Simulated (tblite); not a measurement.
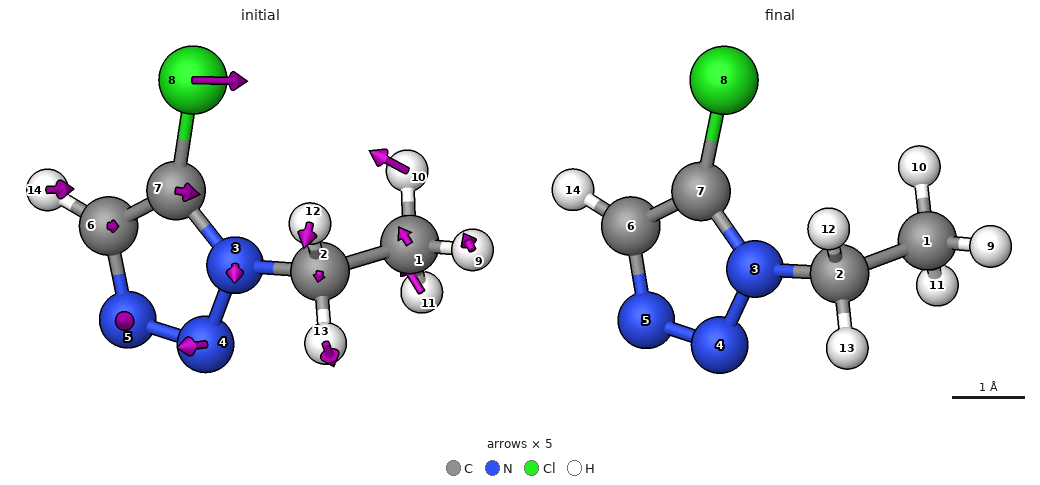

The structure of C4H6ClN3 before (left) and after (right) a relaxation, at one scale. The purple arrows give the displacements, 5 times their true length.

A ball-and-stick model, seen from a free direction.

These are results of GFN2-xTB geometry optimisation, gas phase (tblite), not measurements. 

> What changed between the two?

The atom that moves furthest after the best rigid fit is Cl8 (0.18 Å). By element the largest moves are Cl 0.18 Å, H 0.14 Å, N 0.11 Å, C 0.08 Å. Among the contacts that change: N4–N5 1.334 → 1.278 Å, C2–N3 1.462 → 1.438 Å, N3–N4 1.347 → 1.326 Å, C6–H14 1.088 → 1.069 Å. Among the angles between lasting bonds that change: C2–N3–N4 118.8° → 122.3°, N3–N4–N5 106.8° → 109.3°, N4–N3–C7 111.1° → 109.0°. After 65 geometry steps the energy has fallen by 3.58 kcal/mol.
